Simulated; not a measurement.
Geometry relaxation, with input and output: C2H7Al (part 1 of 2)

The run: geometry relaxation of C2H7Al. Method and program: RKS PBE/6-31G*.

The input holds or restrains some coordinates. It belongs to a series of runs on one base structure; here: pulled along the bonds that form and break, towards end B. Figures and captions count atoms from 1; the log counts them from 0 in places.

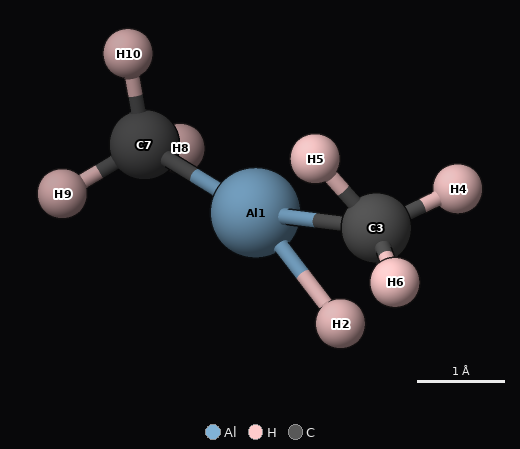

*The input geometry (ball-and-stick view, seen at a tilt; atoms are numbered from 1 in the order of the input). Sticks mark near contacts.*

Bond lengths as drawn: Al–C 1.97 to 2.17 Å, Al–H 1.76 Å and C–H 1.11 Å.

**The input**
```yaml
crystal:
  periodic: [false, false, false]
  atoms:
    - { symbol: Al, position_ang: [0.0, 0.0, 0.0] }
    - { symbol: H, position_ang: [1.0219, 0.0, 1.433] }
    - { symbol: C, position_ang: [2.1347, 0.0, 0.3896] }
    - { symbol: H, position_ang: [2.4643, -1.0462, 0.2194] }
    - { symbol: H, position_ang: [1.9982, 0.508, -0.5878] }
    - { symbol: H, position_ang: [2.9043, 0.5381, 0.9814] }
    - { symbol: C, position_ang: [-1.706, 0.0, -0.985] }
    - { symbol: H, position_ang: [-2.2662, -0.9305, -0.7558] }
    - { symbol: H, position_ang: [-2.3102, 0.8797, -0.6796] }
    - { symbol: H, position_ang: [-1.5043, 0.0508, -2.0753] }
basis:
  gaussian: { orbitals: "6-31G*" }
hamiltonian:
  xc: pbe
relax:
  f_tol: 0.15
  max_steps: 25
  restrain:
    - { distance: [1, 2], at: 1.11, k: 30.0 }
    - { distance: [0, 1], at: 2.76, k: 30.0 }
    - { distance: [0, 2], at: 3.17, k: 30.0 }
output:
  orbitals: {}
```

Machine: 1 thread of Intel Xeon @ 2.50GHz (Skylake/Cascade Lake), 32 GiB of memory available, shared host.

Launch command:
```bash
dft run input.yaml --threads 1 --pin off --max-ram 2048MiB --backend cpu --events-out ev --progress --plain --runs-dir out
```

**Log**
```
The last accepted step is kept in [file] (removed where the run ends without a failure and the disk answers)
Engine: dft, x86_64-unknown-linux-gnu
Functional definition: PBE
  parameter kappa = 0.804
  parameter beta = 0.06672455060314922
  exchange = pbe_x(kappa = kappa, mu = beta*pi^2/3)
  correlation = pbe_c(beta = beta)
854 factors; their error is unknown
mean field evaluation 1: about -8758.6302 eV, gradient 7.5e1 eV
mean field evaluation 2: about -8729.8564 eV, gradient 1.1e2 eV
mean field evaluation 4: about -8766.5102 eV, gradient 3.4e1 eV
mean field evaluation 8: about -8772.5918 eV, gradient 2.5e0 eV
mean field evaluation 16: about -8772.5760 eV, gradient 2.0e-1 eV
mean field evaluation 32: about -8772.4178 eV, gradient 2.7e0 eV
mean field -8772.57615586 eV, -322.3862274621 hartree, gradient 2.1e-5 eV, S^2 0.000000; 2 other end points of the search recorded, 0 dependent functions left out
the calculation of the forces begins
reference -8772.57619463 eV, -322.3862288869 hartree; 16, 16 occupied and 47, 47 virtual orbitals, 854 factors
relax step   1: F+E_penalty+E_count = -8772.57615586 eV  Δ(F+E_penalty+E_count) = +0.000e0 eV  max|allowed force component| = 3.019e0 eV/Å  E_restraint = 32.58874279 eV  max|allowed force component, restraints' pulls added| = 4.843e1 eV/Å  Δτ_max = 0.0000 Å  (96 SCF iters, accepted)
  distance H 1 - C 2 = 1.5255 Å
  distance Al 0 - H 1 = 1.7600 Å
  distance Al 0 - C 2 = 2.1700 Å
these checks for a lower state are left out or cut short: starts, cluster_reference, orbital_swaps, neighbouring_geometries, increment
854 factors; their error is unknown
mean field -8772.80605753 eV, -322.3946761927 hartree, gradient 1.2e-5 eV, S^2 0.000000; 0 other end points of the search recorded, 0 dependent functions left out
[... from here on the field's lines of each further geometry are left out, up to the last ...]
relax step   2: F+E_penalty+E_count = -8772.80605753 eV  Δ(F+E_penalty+E_count) = -2.299e-1 eV  max|allowed force component| = 3.575e0 eV/Å  E_restraint = 17.97275034 eV  max|allowed force component, restraints' pulls added| = 3.529e1 eV/Å  Δτ_max = 0.1958 Å  (37 SCF iters, accepted)
relax step   3: F+E_penalty+E_count = -8772.76548978 eV  Δ(F+E_penalty+E_count) = +4.057e-2 eV  max|allowed force component| = 6.782e0 eV/Å  E_restraint = 7.20442072 eV  max|allowed force component, restraints' pulls added| = 1.711e1 eV/Å  Δτ_max = 0.1949 Å  (34 SCF iters, accepted)
relax step   4: F+E_penalty+E_count = -8773.39954388 eV  Δ(F+E_penalty+E_count) = -6.341e-1 eV  max|allowed force component| = 7.403e0 eV/Å  E_restraint = 1.61849381 eV  max|allowed force component, restraints' pulls added| = 6.654e0 eV/Å  Δτ_max = 0.1949 Å  (28 SCF iters, accepted)
relax step   5: F+E_penalty+E_count = -8775.17881635 eV  Δ(F+E_penalty+E_count) = -1.779e0 eV  max|allowed force component| = 2.734e0 eV/Å  E_restraint = 0.04931897 eV  max|allowed force component, restraints' pulls added| = 1.987e0 eV/Å  Δτ_max = 0.1977 Å  (26 SCF iters, accepted)
relax step   6: F+E_penalty+E_count = -8776.03779243 eV  Δ(F+E_penalty+E_count) = -8.590e-1 eV  max|allowed force component| = 1.133e0 eV/Å  E_restraint = 0.00740996 eV  max|allowed force component, restraints' pulls added| = 1.428e0 eV/Å  Δτ_max = 0.1944 Å  (27 SCF iters, accepted)
relax step   7: F+E_penalty+E_count = -8776.38004915 eV  Δ(F+E_penalty+E_count) = -3.423e-1 eV  max|allowed force component| = 6.548e-1 eV/Å  E_restraint = 0.03805063 eV  max|allowed force component, restraints' pulls added| = 1.398e0 eV/Å  Δτ_max = 0.1906 Å  (26 SCF iters, accepted)
relax step   8: F+E_penalty+E_count = -8776.42087372 eV  Δ(F+E_penalty+E_count) = -4.082e-2 eV  max|allowed force component| = 3.997e-1 eV/Å  E_restraint = 0.01123474 eV  max|allowed force component, restraints' pulls added| = 6.659e-1 eV/Å  Δτ_max = 0.2000 Å  (25 SCF iters, accepted)
relax step   9: F+E_penalty+E_count = -8776.45548424 eV  Δ(F+E_penalty+E_count) = -3.461e-2 eV  max|allowed force component| = 5.739e-1 eV/Å  E_restraint = 0.00516590 eV  max|allowed force component, restraints' pulls added| = 1.360e-1 eV/Å  Δτ_max = 0.1999 Å  (26 SCF iters, accepted)
relax step  10: F+E_penalty+E_count = -8776.48645987 eV  Δ(F+E_penalty+E_count) = -3.098e-2 eV  max|allowed force component| = 5.657e-1 eV/Å  E_restraint = 0.01098386 eV  max|allowed force component, restraints' pulls added| = 4.720e-1 eV/Å  Δτ_max = 0.1950 Å  (26 SCF iters, accepted)
relax step  11: F+E_penalty+E_count = -8776.50400863 eV  Δ(F+E_penalty+E_count) = -1.755e-2 eV  max|allowed force component| = 4.505e-1 eV/Å  E_restraint = 0.00505605 eV  max|allowed force component, restraints' pulls added| = 2.170e-1 eV/Å  Δτ_max = 0.0823 Å  (26 SCF iters, accepted)
relax step  12: F+E_penalty+E_count = -8776.54049097 eV  Δ(F+E_penalty+E_count) = -3.648e-2 eV  max|allowed force component| = 3.647e-1 eV/Å  E_restraint = 0.00875466 eV  max|allowed force component, restraints' pulls added| = 5.573e-1 eV/Å  Δτ_max = 0.1976 Å  (25 SCF iters, accepted)
relax step  13: F+E_penalty+E_count = -8776.56501730 eV  Δ(F+E_penalty+E_count) = -2.453e-2 eV  max|allowed force component| = 2.351e-1 eV/Å  E_restraint = 0.00753579 eV  max|allowed force component, restraints' pulls added| = 6.570e-1 eV/Å  Δτ_max = 0.1955 Å  (25 SCF iters, accepted)
relax step  14: F+E_penalty+E_count = -8776.57313573 eV  Δ(F+E_penalty+E_count) = -8.118e-3 eV  max|allowed force component| = 2.812e-1 eV/Å  E_restraint = 0.00083480 eV  max|allowed force component, restraints' pulls added| = 1.204e-1 eV/Å  Δτ_max = 0.1363 Å  (26 SCF iters, accepted)
relax step  15: F+E_penalty+E_count = -8776.58641355 eV  Δ(F+E_penalty+E_count) = -1.328e-2 eV  max|allowed force component| = 2.102e-1 eV/Å  E_restraint = 0.00432837 eV  max|allowed force component, restraints' pulls added| = 4.368e-1 eV/Å  Δτ_max = 0.1951 Å  (26 SCF iters, accepted)
the calculation of the forces begins
reference -8776.58777540 eV, -322.5336517610 hartree; 16, 16 occupied and 47, 47 virtual orbitals, 854 factors
relax step  16: F+E_penalty+E_count = -8776.58774368 eV  Δ(F+E_penalty+E_count) = -1.330e-3 eV  max|allowed force component| = 1.864e-1 eV/Å  E_restraint = 0.00074057 eV  max|allowed force component, restraints' pulls added| = 5.570e-2 eV/Å  Δτ_max = 0.0484 Å  (26 SCF iters, accepted)
  distance H 1 - C 2 = 1.1066 Å
  distance Al 0 - H 1 = 2.7629 Å
  distance Al 0 - C 2 = 3.1754 Å
854 factors; their error is unknown
mean field evaluation 160: about -8776.5877 eV, gradient 1.1e-5 eV
```

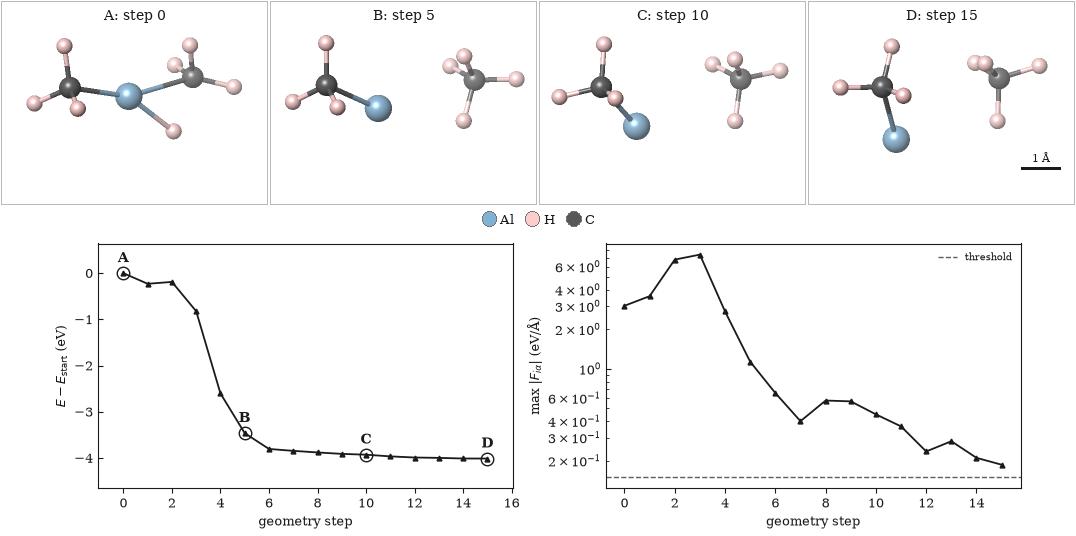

*Frames of the restrained relaxation (ball-and-stick view, seen at a tilt) above the curves, on which the letters mark them (the first geometry is step 0 here and step 1 in the log).*

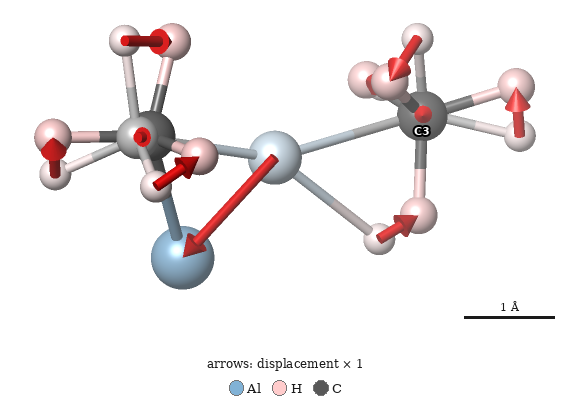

*Start (faint) and end (solid) with the displacements as red arrows, at true length (ball-and-stick view, seen at a tilt). The two geometries are laid on each other by the best rigid fit.*

The energy falls by 4.012 eV in 15 geometry steps. Largest force component: 3 eV/Å at the start, 0.19 eV/Å at the end. The largest move after the best rigid fit is that of Al1, 1.57 Å. Largest moves by element: Al 1.57 Å, H 0.87 Å, C 0.24 Å. Among the contacts that change: Al1–C3 2.170 → 3.175 Å, Al1–H2 1.760 → 2.763 Å, H2–C3 1.525 → 1.107 Å, Al1–C7 1.970 → 2.021 Å. New bonds form: H2–C3 (1.53 → 1.11 Å). Bonds break: Al1–C3 (2.17 → 3.18 Å), Al1–H2 (1.76 → 2.76 Å). Among the angles that change: Al1–C7–H10 109.5° → 114.5°, H8–C7–H9 109.4° → 106.3°, Al1–C7–H9 109.5° → 112.4°. (Atoms are counted from 1 in the order of the input.)

```
mean field -8776.58774368 eV, -322.5336505955 hartree, gradient 1.7e-5 eV, S^2 0.000000; 1 other end points of the search recorded, 0 dependent functions left out
the calculation of the forces begins
reference -8776.58777540 eV, -322.5336517610 hartree; 16, 16 occupied and 47, 47 virtual orbitals, 854 factors
Total energy: -8776.58777540 eV, -322.5336517610 hartree
Atom 0 at    -0.973442    -0.892798     0.842101 Å, force    -0.186368    -0.054639    -0.014842 eV/Å
Atom 1 at     1.538448     0.128009     1.373355 Å, force     0.095294     0.025524    -0.102647 eV/Å
Atom 2 at     2.001888     0.110423     0.368601 Å, force     0.075777     0.071811     0.035242 eV/Å
Atom 3 at     2.152327    -0.935894     0.057990 Å, force    -0.002402     0.017489    -0.000589 eV/Å
Atom 4 at     1.363076     0.632220    -0.362653 Å, force     0.023588    -0.027071     0.036903 eV/Å
Atom 5 at     2.979134     0.619144     0.415722 Å, force    -0.025329    -0.017041     0.012008 eV/Å
Atom 6 at    -1.484809    -0.043135    -0.918447 Å, force     0.020945    -0.013424    -0.031661 eV/Å
Atom 7 at    -2.427574    -0.498725    -1.290247 Å, force     0.040416     0.023653     0.008147 eV/Å
Atom 8 at    -1.680667     1.045032    -0.821658 Å, force     0.013156    -0.023423     0.001737 eV/Å
Atom 9 at    -0.731681    -0.164376    -1.724864 Å, force    -0.055077    -0.002879     0.055703 eV/Å
Dipole moment:     0.108329     0.139182    -0.196967 e Å
```

**Trajectory as extended XYZ (Å, eV, eV/Å), 16 frames, from step=1 to step=16**
```
10
Properties=species:S:1:pos:R:3:forces:R:3 step=1 energy=-8772.57616
Al    0.0000    0.0000    0.0000   -1.4985   0.1187   3.0194
H     1.0219    0.0000    1.4330    0.1086   0.0571  -1.5421
C     2.1347    0.0000    0.3896    1.2967  -0.7301   1.2301
H     2.4643   -1.0462    0.2194    0.0184  -0.0343  -0.0891
H     1.9982    0.5080   -0.5878   -0.1183   0.5636  -0.4583
H     2.9043    0.5381    0.9814    0.0654   0.1073  -0.4441
C    -1.7060    0.0000   -0.9850    0.2012  -0.0787  -1.6881
H    -2.2662   -0.9305   -0.7558    0.2042   0.0801   0.0529
H    -2.3102    0.8797   -0.6796    0.2873  -0.0723   0.1032
H    -1.5043    0.0508   -2.0753   -0.5650  -0.0114  -0.1839
10
Properties=species:S:1:pos:R:3:forces:R:3 step=2 energy=-8772.80606
Al   -0.1745    0.0009   -0.0888    0.1880  -0.2444   2.1230
H     1.1389    0.0003    1.4773    2.6121  -0.0304  -3.5749
C     2.1965   -0.0032    0.4414   -1.2883  -0.2271   1.8034
H     2.4675   -1.0487    0.2207    0.0229  -0.1797   0.3044
H     1.9989    0.5068   -0.5791   -0.4987  -0.2206   1.5511
H     2.9162    0.5442    0.9863    2.1203   0.8127   0.4395
C    -1.7235   -0.0004   -1.0033   -2.3058   0.0885  -1.9080
H    -2.2661   -0.9310   -0.7558   -0.1757  -0.0602  -0.1023
H    -2.3096    0.8801   -0.6793   -0.2017   0.0517  -0.1169
H    -1.5078    0.0508   -2.0795   -0.4731   0.0096  -0.5194
10
Properties=species:S:1:pos:R:3:forces:R:3 step=3 energy=-8772.76549
Al   -0.3466   -0.0026   -0.1801    6.0299  -0.3276   4.6871
H     1.2876   -0.0008    1.4743    2.6924  -0.0388  -3.5082
C     2.2470   -0.0034    0.5225   -4.2700  -0.9087  -0.6095
H     2.4670   -1.0487    0.2269    0.2509   0.0689   0.6372
H     1.9928    0.4999   -0.5531   -0.0283  -0.6292   2.7315
H     2.9445    0.5543    0.9957    3.6570   1.6953   1.4130
C    -1.7576    0.0008   -1.0224   -6.7823   0.1075  -4.2448
H    -2.2710   -0.9329   -0.7576   -0.4871  -0.1932  -0.1842
H    -2.3155    0.8822   -0.6814   -0.5632   0.2058  -0.1943
H    -1.5115    0.0511   -2.0849   -0.4991   0.0199  -0.7278
10
Properties=species:S:1:pos:R:3:forces:R:3 step=4 energy=-8773.39954
Al   -0.4862   -0.0109   -0.2220    7.4032  -0.3404   5.4544
H     1.4819   -0.0016    1.4590    1.0815  -0.0822  -2.3886
C     2.2988   -0.0114    0.5931   -3.5416  -0.3399  -1.7437
H     2.4773   -1.0478    0.2434    0.5818   0.0761   0.7840
H     1.9982    0.4855   -0.4907    0.1821  -0.6031   2.9269
H     3.0186    0.5819    1.0222    3.1808   1.1013   0.8055
C    -1.8688    0.0022   -1.0870   -6.3789   0.1376  -4.2820
H    -2.3019   -0.9420   -0.7707   -0.8882  -0.4524  -0.2489
H    -2.3481    0.8920   -0.6938   -0.9817   0.4696  -0.2286
H    -1.5332    0.0520   -2.1137   -0.6392   0.0334  -1.0791
```

Run time: the PBE/6-31G* relaxation behind this (10 atoms in its input) took 31 s on one thread of Intel Xeon Platinum 8259CL (Skylake/Cascade Lake). The machine was shared, and the program was a development build.
